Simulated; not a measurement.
**HOs3 (element-swapped structure): how the settings move a single-point run**

Aim: see which settings change the result for HOs3 (element-swapped structure), by how much, and at what cost.

Program: an electronic-structure code. Level of theory: reference: DFT PBE, plane waves, PAW, scalar-relativistic, no spin polarisation. These are calculated values, not measurements.

**1. Starting point**

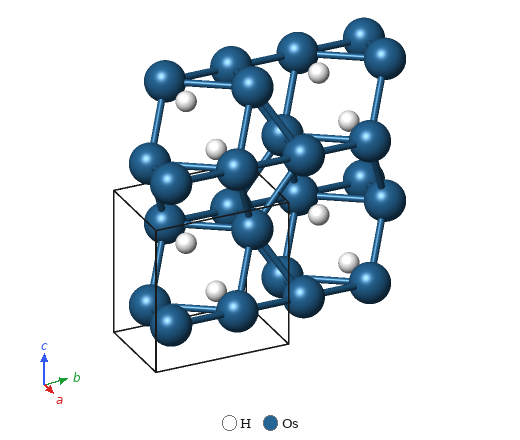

Start, viewed slightly off an axis; hydrogen white, osmium blue. 1×2×2 cells are drawn.

As a file:

```cif
data_structure
_symmetry_space_group_name_H-M 'P 1'
_symmetry_Int_Tables_number 1
_cell_length_a 5.1150
_cell_length_b 5.1150
_cell_length_c 4.0803
_cell_angle_alpha 90.000
_cell_angle_beta 90.000
_cell_angle_gamma 120.000
_cell_volume 92.45
loop_
_atom_site_label
_atom_site_type_symbol
_atom_site_fract_x
_atom_site_fract_y
_atom_site_fract_z
_atom_site_occupancy
H1 H 0.33330 0.66670 0.25000 1
H2 H 0.66660 0.33330 0.75000 1
Os1 Os 0.83300 0.66600 0.25000 1
Os2 Os 0.16700 0.83300 0.75000 1
Os3 Os 0.33400 0.16700 0.25000 1
Os4 Os 0.16700 0.33400 0.75000 1
Os5 Os 0.83300 0.16700 0.25000 1
Os6 Os 0.66600 0.83300 0.75000 1
```

**2. The reference run**

The input, input.yaml:

```yaml
crystal:
  lattice:
    - [5.114964, 0.0, 0.0]
    - [-2.557482, 4.429692, 0.0]
    - [0.0, 0.0, 4.080339]
  atoms:
    - { symbol: H, position: [0.3333, 0.6667, 0.25] }
    - { symbol: H, position: [0.6666, 0.3333, 0.75] }
    - { symbol: Os, position: [0.833, 0.666, 0.25] }
    - { symbol: Os, position: [0.167, 0.833, 0.75] }
    - { symbol: Os, position: [0.334, 0.167, 0.25] }
    - { symbol: Os, position: [0.167, 0.334, 0.75] }
    - { symbol: Os, position: [0.833, 0.167, 0.25] }
    - { symbol: Os, position: [0.666, 0.833, 0.75] }
  symmetry: { tolerance: 0.0003 }
kpoints:
  mp_grid: { grid: [4, 4, 5], shift: [0, 0, 0] }
magnetization:
  spin_polarized: false
scf:
  occupations: { method: fermi_dirac }
hamiltonian:
  pseudopotentials: { kind: paw }
  xc: pbe
basis:
  ecutwfc: 420
output:
  forces: true
  stress: true
  eigenvalues: true
```

On the command line:

```sh
$ dft run input.yaml --threads 1 --pin off --max-ram 2560MiB --backend cpu --events-out ev --progress --plain --runs-dir out
```

Output, shortened:

```text
Warning: the atoms were moved onto the symmetric positions of the space group found under crystal.symmetry.tolerance 3.0e-4 (fractional; no operation is sought that the atoms, as they stand in a round, miss by more than twice it, and no atom is moved by as much as it), and the run uses [...]
Warning: RAYON_NUM_THREADS=1 ignored (pool sized by the plan → 1); use --threads N
[...]
Pseudopotentials: kind: paw
Pseudopotential: H, paw, valence charge 1, recommended cutoff 420 eV (normal), H.paw
Pseudopotential: Os, paw, valence charge 16, recommended cutoff 420 eV (normal), Os.paw
Functional definition: PBE
[...]
Crystal: 8 atoms, lattice volume = 92.451 Å³
Basis set: ecut = 420 eV, 1807 PW (Γ), exchange–correlation on 72×72×60 points (8 copies of the dense FFT grid, shifted against one another)
Bands: 59, of which v1, the nominal top of the filled ones, is band 49 counted from 1 (48 counted from 0)
Symmetry: 24 space group operations
Space group: P63/mmc (ITA 194), of the structure as read, at distance tolerance 1.4e-3 Å
k-points: 12 of 80
[...]
SCF iter   1: F=—  HF=-68329.134893 eV  |F-HF|=—  |Δ(HF+E_count)|=         —  Δρ=1.06e-2  dr2=5.00e-2  ethr=1.77e-3  ⟨swp⟩=5.1  Hψ=2368  notcnv=0
[...]
SCF iter   6: F=-68329.132610 eV  HF=-68329.132610 eV  |F-HF|=2.47e-10  |Δ(HF+E_count)|=   3.59e-9  Δρ=3.17e-6  dr2=5.05e-9  ethr=1.02e-10  ⟨swp⟩=5.0  Hψ=2491  notcnv=0
[...]
SCF converged after 6 iterations
Free energy (F): -68329.132610 eV
[...]
E sigma→0 (E₀):  -68329.045111 eV
Entropy (-TS):   -0.174999 eV (-21.875 meV/atom)
Fermi energy:    23.984673 eV
[...]
--- Forces (eV/Å), atoms counted from 1 ---
  atom   1  H     -0.00000000     0.00000000     0.00000000
  atom   2  H      0.00000000    -0.00000000    -0.00000000
  atom   3  Os     0.00000000    -4.26082096     0.00000000
  atom   4  Os     3.68997919    -2.13041048     0.00000000
  atom   5  Os     3.68997919     2.13041048    -0.00000000
  atom   6  Os    -0.00000000     4.26082096     0.00000000
  atom   7  Os    -3.68997919     2.13041048    -0.00000000
  atom   8  Os    -3.68997919    -2.13041048     0.00000000
[...]
--- Stress (GPa, compression-positive) ---
       41.834576       0.000000       0.000000
        0.000000      41.834576       0.000000
        0.000000       0.000000      39.085733
  P = ⅓ Tr σ = 40.9183 GPa (409.183 kbar)
--- Band table (eV; the first three rows and the last of 12) ---
[...]
```

It took 3.5 s on 1 thread of Arm Neoverse V1, shared host; peak memory 0.35 GiB.

**3. Changed: occupations.method gaussian, occupations.width 0.1, ecutwfc 36.7 Ry**

input.yaml, as its differences from that of step 2:

```diff
@@ -20,3 +20,3 @@
 scf:
-  occupations: { method: fermi_dirac }
+  occupations: { method: gaussian, width: 0.1 }
 hamiltonian:
@@ -25,3 +25,3 @@
 basis:
-  ecutwfc: 420
+  ecutwfc: "36.7 Ry"
 output:
@@ -30 +30,5 @@
   eigenvalues: true
+  write_density: true
+  write_potential: true
+  elf: true
+  volumetric_format: npy
```

On the command line:

```sh
$ dft run input.yaml --threads 1 --pin off --max-ram 2560MiB --backend cpu --events-out ev --progress --plain --runs-dir out
```

Output, shortened:

```text
Warning: the atoms were moved onto the symmetric positions of the space group found under crystal.symmetry.tolerance 3.0e-4 (fractional; no operation is sought that the atoms, as they stand in a round, miss by more than twice it, and no atom is moved by as much as it), and the run uses [...]
Warning: RAYON_NUM_THREADS=1 ignored (pool sized by the plan → 1); use --threads N
[...]
Pseudopotentials: kind: paw
Pseudopotential: H, paw, valence charge 1, recommended cutoff 420 eV (normal), H.paw
Pseudopotential: Os, paw, valence charge 16, recommended cutoff 420 eV (normal), Os.paw
Functional definition: PBE
[...]
Crystal: 8 atoms, lattice volume = 92.451 Å³
Basis set: ecut = 499.3289376138798 eV, 2331 PW (Γ), exchange–correlation on 80×80×60 points (8 copies of the dense FFT grid, shifted against one another)
Bands: 59, of which v1, the nominal top of the filled ones, is band 49 counted from 1 (48 counted from 0)
Symmetry: 24 space group operations
Space group: P63/mmc (ITA 194), of the structure as read, at distance tolerance 1.4e-3 Å
[...]
SCF iter   6: F=-68329.083880 eV  HF=-68329.083880 eV  |F-HF|=5.68e-10  |Δ(HF+E_count)|=   1.18e-9  Δρ=3.51e-6  dr2=5.98e-9  ethr=1.02e-10  ⟨swp⟩=11.3  Hψ=4338  notcnv=0
[...]
SCF converged after 6 iterations
Free energy (F): -68329.083880 eV
[...]
E sigma→0 (E₀):  -68329.074237 eV
Entropy (-TS):   -0.019286 eV (-2.411 meV/atom)
Fermi energy:    24.010607 eV
[...]
--- Forces (eV/Å), atoms counted from 1 ---
  atom   1  H     -0.00000000     0.00000000     0.00000000
  atom   2  H      0.00000000    -0.00000000    -0.00000000
  atom   3  Os     0.00000000    -4.27576803    -0.00000000
  atom   4  Os     3.70292373    -2.13788401     0.00000000
  atom   5  Os     3.70292373     2.13788401    -0.00000000
  atom   6  Os    -0.00000000     4.27576803     0.00000000
  atom   7  Os    -3.70292373     2.13788401     0.00000000
  atom   8  Os    -3.70292373    -2.13788401     0.00000000
[...]
--- Stress (GPa, compression-positive) ---
       41.548259      -0.000000       0.000000
       -0.000000      41.548259       0.000000
        0.000000       0.000000      38.877589
  P = ⅓ Tr σ = 40.6580 GPa (406.580 kbar)
--- Band table (eV; the first three rows and the last of 12) ---
[...]
```

Run time: 6.2 s. Hardware: 1 thread of Arm Neoverse V1, shared host; peak memory 0.38 GiB.

Changing the smearing and cutoff moves the energy by -3.6 meV/atom (σ→0 values). More than one kind of setting changed, and this run alone doesn't tell their shares apart.

**4. Changing settings: eigensolver.kind davidson, hubbard.sites [{species: Os, l: d, u_eff: 8.0}], hubbard.double_counting fll**

input.yaml, as its differences from that of step 2:

```diff
@@ -21,2 +21,3 @@
   occupations: { method: fermi_dirac }
+  eigensolver: { kind: davidson }
 hamiltonian:
@@ -24,2 +25,3 @@
   xc: pbe
+  hubbard: { sites: [{ species: Os, l: d, u_eff: 8.0 }], double_counting: fll }
 basis:
```

On the command line:

```sh
$ dft run input.yaml --threads 1 --pin off --max-ram 2560MiB --backend cpu --events-out ev --progress --plain --runs-dir out
```

Output, shortened:

```text
Warning: the atoms were moved onto the symmetric positions of the space group found under crystal.symmetry.tolerance 3.0e-4 (fractional; no operation is sought that the atoms, as they stand in a round, miss by more than twice it, and no atom is moved by as much as it), and the run uses [...]
Warning: RAYON_NUM_THREADS=1 ignored (pool sized by the plan → 1); use --threads N
H: projections on atomic orbitals take those of the free atom 1s1, of charge +0.00 (hamiltonian.pseudopotentials.projection_atoms); the dataset's partial waves leave at most 1.2e-11 of an orbital's norm unspanned inside its sphere
Os: projections on atomic orbitals take those of the free atom [Kr 4d10 4f14] 5s2 5p6 5d6 6s2, of charge +0.00 (hamiltonian.pseudopotentials.projection_atoms); the dataset's partial waves leave at most 7.8e-5 of an orbital's norm unspanned inside its sphere
[...]
Pseudopotentials: kind: paw
Pseudopotential: H, paw, valence charge 1, recommended cutoff 420 eV (normal), H.paw
[...]
SCF iter  10: F=-68280.079482 eV  HF=-68280.079482 eV  |F-HF|=1.04e-8  |Δ(HF+E_count)|=   1.09e-6  Δρ=9.43e-6  dr2=4.46e-8  ethr=7.87e-10  ⟨swp⟩=3.0  Hψ=1676  notcnv=0
[...]
SCF converged after 10 iterations
Free energy (F): -68280.079482 eV
[...]
E sigma→0 (E₀):  -68280.025072 eV
Entropy (-TS):   -0.108821 eV (-13.603 meV/atom)
Fermi energy:    22.648646 eV
[...]
--- Forces (eV/Å), atoms counted from 1 ---
  atom   1  H     -0.00000000    -0.00000000     0.00000000
  atom   2  H      0.00000000     0.00000000    -0.00000000
  atom   3  Os    -0.00000000    -3.84018245     0.00000000
  atom   4  Os     3.32569556    -1.92009122     0.00000000
  atom   5  Os     3.32569556     1.92009122    -0.00000000
  atom   6  Os    -0.00000000     3.84018245    -0.00000000
  atom   7  Os    -3.32569556     1.92009122     0.00000000
  atom   8  Os    -3.32569556    -1.92009122     0.00000000
[...]
--- Stress (GPa, compression-positive) ---
       42.059731       0.000000      -0.000000
       -0.000000      42.059731      -0.000000
       -0.000000      -0.000000      39.774245
  P = ⅓ Tr σ = 41.2979 GPa (412.979 kbar)
--- Band table (eV; the first three rows and the last of 12) ---
[...]
Occupation matrices written to <dir>
```

It took 10 s on 1 thread of Arm Neoverse V1, shared host; peak memory 0.37 GiB.

Changing the solver and Hubbard U moves the energy by +6.13 eV/atom, and the pressure goes from 40.9 to 41.3 GPa and the largest force goes from 4.26 to 3.84 eV/Å. The U term adds an energy of its own, so the shift says nothing about which run is better. Cost: 10 SCF cycles against 6, 10 s against 3.5 s.

**5. A run with other settings**

input.yaml, as its differences from that of step 2:

```diff
@@ -21,2 +21,3 @@
   occupations: { method: fermi_dirac }
+  convergence: { dr2_threshold: 0.0001 }
 hamiltonian:
@@ -24,2 +25,3 @@
   xc: pbe
+  hubbard: { sites: [{ species: Os, l: d, u_eff: 4.0 }], double_counting: fll }
 basis:
@@ -30 +32,5 @@
   eigenvalues: true
+  write_density: true
+  write_potential: true
+  elf: true
+  volumetric_format: npy
```

On the command line:

```sh
$ dft run input.yaml --threads 1 --pin off --max-ram 2560MiB --backend cpu --events-out ev --progress --plain --runs-dir out
```

Output, shortened:

```text
Warning: the atoms were moved onto the symmetric positions of the space group found under crystal.symmetry.tolerance 3.0e-4 (fractional; no operation is sought that the atoms, as they stand in a round, miss by more than twice it, and no atom is moved by as much as it), and the run uses [...]
Warning: scf.convergence.dr2_threshold = 1e-4 eV is looser than this run's default, which is 1e-7 eV or tighter. The error in the forces grows as the threshold's square root, so leave the key out unless less accurate forces are enough
Warning: output.stress: scf.convergence.dr2_threshold = 1e-4 eV is looser than the 8e-10 eV advised for a printed stress (1e-10 eV for each atom of the cell: 8). What an SCF threshold leaves in a stress goes as its square root, and in the free energy as the threshold itself, and one [...]
Warning: RAYON_NUM_THREADS=1 ignored (pool sized by the plan → 1); use --threads N
H: projections on atomic orbitals take those of the free atom 1s1, of charge +0.00 (hamiltonian.pseudopotentials.projection_atoms); the dataset's partial waves leave at most 1.2e-11 of an orbital's norm unspanned inside its sphere
[...]
Symmetry: 24 space group operations
Space group: P63/mmc (ITA 194), of the structure as read, at distance tolerance 1.4e-3 Å
k-points: 12 of 80
[...]
SCF iter   1: F=—  HF=-68303.252142 eV  |F-HF|=—  |Δ(HF+E_count)|=         —  Δρ=4.68e-2  dr2=2.07e0  ethr=2.10e-3  ⟨swp⟩=1.0  Hψ=3148  notcnv=0
[...]
SCF iter   6: F=-68304.042505 eV  HF=-68304.042505 eV  |F-HF|=3.23e-8  |Δ(HF+E_count)|=   1.48e-6  Δρ=8.68e-5  dr2=3.75e-6  ethr=1.01e-7  ⟨swp⟩=11.2  Hψ=6026  notcnv=0
[...]
SCF converged after 6 iterations
Free energy (F): -68304.042505 eV
[...]
E sigma→0 (E₀):  -68303.954176 eV
Entropy (-TS):   -0.176656 eV (-22.082 meV/atom)
Fermi energy:    23.399745 eV
[...]
--- Forces (eV/Å), atoms counted from 1 ---
  atom   1  H     -0.00000000     0.00000000     0.00000000
  atom   2  H      0.00000000    -0.00000000    -0.00000000
  atom   3  Os     0.00000000    -4.28372973     0.00000000
  atom   4  Os     3.70981877    -2.14186486     0.00000000
  atom   5  Os     3.70981877     2.14186486    -0.00000000
  atom   6  Os    -0.00000000     4.28372973     0.00000000
  atom   7  Os    -3.70981877     2.14186486    -0.00000000
  atom   8  Os    -3.70981877    -2.14186486     0.00000000
[...]
--- Stress (GPa, compression-positive) ---
       38.673871      -0.000000       0.000000
        0.000000      38.673871      -0.000000
        0.000000      -0.000000      36.634191
  P = ⅓ Tr σ = 37.9940 GPa (379.940 kbar)
--- Band table (eV; the first three rows and the last of 12) ---
[...]
Occupation matrices written to <dir>
```

Run time: 7.5 s. Hardware: 1 thread of Arm Neoverse V1, shared host; peak memory 0.38 GiB.

**6. Can this result be trusted?**

The program finished normally, with warnings (filled band counts differ across k points, force scf threshold loose, stress scf threshold loose). Its log warns: «the atoms were moved onto the symmetric positions of the space group found under crystal.symmetry.tolerance 3.0e-4 (fractional; no operation is sought that the atoms ...»

Look at the input: scf.convergence.dr2_threshold is 0.0001. The threshold is looser than the default, so the loop may stop short of self-consistency.

To undo it: delete scf.convergence.dr2_threshold (the default then holds).

Changing the convergence setting and Hubbard U moves the energy by +3.14 eV/atom, and the pressure goes from 40.9 to 38.0 GPa and the largest force goes from 4.26 to 4.28 eV/Å. The U term adds an energy of its own, so the shift says nothing about which run is better.

**7. Changing settings: xc_grid 4**

input.yaml, as its differences from that of step 2:

```diff
@@ -26,2 +26,3 @@
   ecutwfc: 420
+  xc_grid: 4
 output:
```

On the command line:

```sh
$ dft run input.yaml --threads 1 --pin off --max-ram 2560MiB --backend cpu --events-out ev --progress --plain --runs-dir out
```

Output, shortened:

```text
Warning: the atoms were moved onto the symmetric positions of the space group found under crystal.symmetry.tolerance 3.0e-4 (fractional; no operation is sought that the atoms, as they stand in a round, miss by more than twice it, and no atom is moved by as much as it), and the run uses [...]
Warning: RAYON_NUM_THREADS=1 ignored (pool sized by the plan → 1); use --threads N
[...]
Pseudopotentials: kind: paw
Pseudopotential: H, paw, valence charge 1, recommended cutoff 420 eV (normal), H.paw
Pseudopotential: Os, paw, valence charge 16, recommended cutoff 420 eV (normal), Os.paw
Functional definition: PBE
[...]
Crystal: 8 atoms, lattice volume = 92.451 Å³
Basis set: ecut = 420 eV, 1807 PW (Γ), exchange–correlation on 144×144×120 points (64 copies of the dense FFT grid, shifted against one another)
Bands: 59, of which v1, the nominal top of the filled ones, is band 49 counted from 1 (48 counted from 0)
Symmetry: 24 space group operations
Space group: P63/mmc (ITA 194), of the structure as read, at distance tolerance 1.4e-3 Å
k-points: 12 of 80
[...]
SCF iter   6: F=-68329.132612 eV  HF=-68329.132612 eV  |F-HF|=2.76e-10  |Δ(HF+E_count)|=   3.68e-9  Δρ=3.17e-6  dr2=5.04e-9  ethr=1.02e-10  ⟨swp⟩=5.0  Hψ=2491  notcnv=0
[...]
SCF converged after 6 iterations
Free energy (F): -68329.132612 eV
[...]
E sigma→0 (E₀):  -68329.045112 eV
Entropy (-TS):   -0.174999 eV (-21.875 meV/atom)
Fermi energy:    23.984673 eV
[...]
--- Forces (eV/Å), atoms counted from 1 ---
  atom   1  H     -0.00000000     0.00000000     0.00000000
  atom   2  H      0.00000000    -0.00000000    -0.00000000
  atom   3  Os     0.00000000    -4.26082107     0.00000000
  atom   4  Os     3.68997928    -2.13041053     0.00000000
  atom   5  Os     3.68997928     2.13041053    -0.00000000
  atom   6  Os    -0.00000000     4.26082107     0.00000000
  atom   7  Os    -3.68997928     2.13041053    -0.00000000
  atom   8  Os    -3.68997928    -2.13041053     0.00000000
[...]
--- Stress (GPa, compression-positive) ---
       41.834574       0.000000       0.000000
        0.000000      41.834574       0.000000
        0.000000       0.000000      39.085733
  P = ⅓ Tr σ = 40.9183 GPa (409.183 kbar)
--- Band table (eV; the first three rows and the last of 12) ---
[...]
```

Wall time 3.9 s (1 thread of Arm Neoverse V1, shared host); peak memory 0.45 GiB.

Changing the numerical grids hardly moves the energy: 0.0 meV/atom.

**8. Comparison**

| run | ending | energy change | pressure (GPa) | gap (eV) | force (eV/Å) | cycles | time |
| --- | --- | --- | --- | --- | --- | --- | --- |
| reference | converged | 0 | 40.9 | 0.00 | 4.26 | 6 | 3.5 s |
| 1: occupations.method gaussian, occupations.width 0.1, ecutwfc 36.7 Ry | converged | -3.6 meV/atom (σ→0) | 40.7 | 0.00 | 4.28 | 6 | 6.2 s |
| 2: eigensolver.kind davidson, hubbard.sites [{species: Os, l: d, u_eff: 8.0}], hubbard.double_counting fll | converged | +6.13 eV/atom (U changed: no physical gain or loss) | 41.3 | 0.00 | 3.84 | 10 | 10 s |
| 3: dr2_threshold 0.0001, hubbard.sites [{species: Os, l: d, u_eff: 4.0}], hubbard.double_counting fll | converged | +3.14 eV/atom (U changed: no physical gain or loss) | 38.0 | 0.00 | 4.28 | 6 | 7.5 s |
| 4: xc_grid 4 | converged | 0.0 meV/atom | 40.9 | 0.00 | 4.26 | 6 | 3.9 s |

Times don't compare one to one where runs were asked for different outputs or read a saved state (see the inputs); cycles may leave out searches for a lower state.

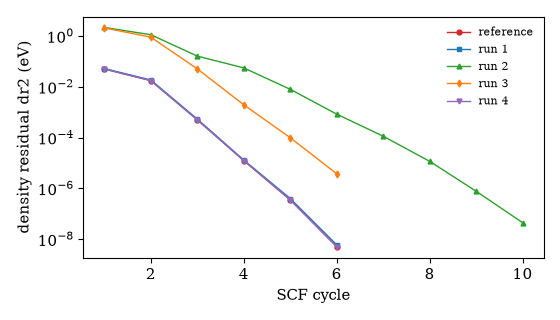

Residual by cycle in the longest SCF loop of each run; runs are numbered as in the table.

What this shows: A changed U is a change of model: its shifts are not errors of convergence. The structure is not at rest: the sound run finds 41 GPa, so these are no properties of the relaxed crystal. The reference has no spin polarisation; with Os present, a magnetic state may lie lower.

The reference has limits of its own: its mesh is coarse for a cell with so small a gap or none; the structure is made up and not relaxed.
